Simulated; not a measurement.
# Bands of honeycomb GeSe monolayer along high-symmetry lines

Honeycomb GeSe monolayer, a = 3.628 Å in the plane. The bands below were calculated with the PBE functional (a plane-wave cutoff of 420 eV and 18 × 18 × 1 k-points). Zero is the top of the valence band.

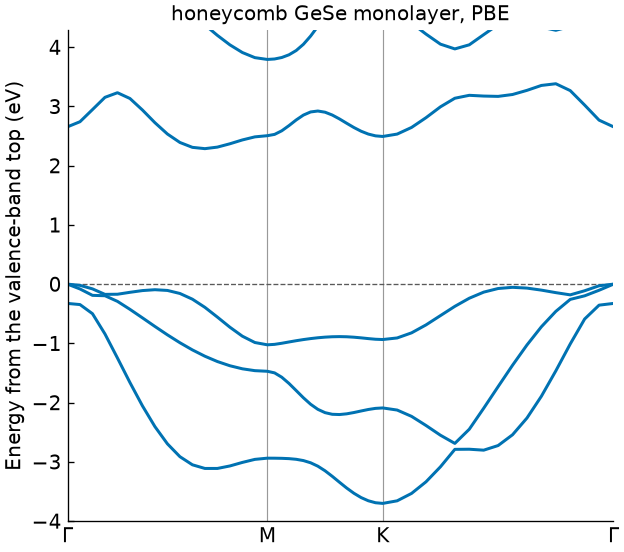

## Questions

1. Where on the path does the valence band peak?
2. Where does the lowest empty state lie?
3. Is the gap on this path direct, and how large is it?

## Answers

1. At Γ.
2. Between M and Γ (about 31 % of the way from M).
3. Indirect, 2.29 eV; the smallest vertical gap is 2.55 eV.

PBE as a rule gives too small a gap, so the measured one is probably larger. The run leaves out spin–orbit coupling, which splits some of these bands by up to a few tenths of an eV.

The run (SCF, bands and DOS, PBE-D3(BJ), GeSe, 2 atoms, k-mesh 18×18×1, cutoff 420 eV) took 6.6 s on 2 threads of Intel Xeon Platinum 8559C (Emerald Rapids), shared host.
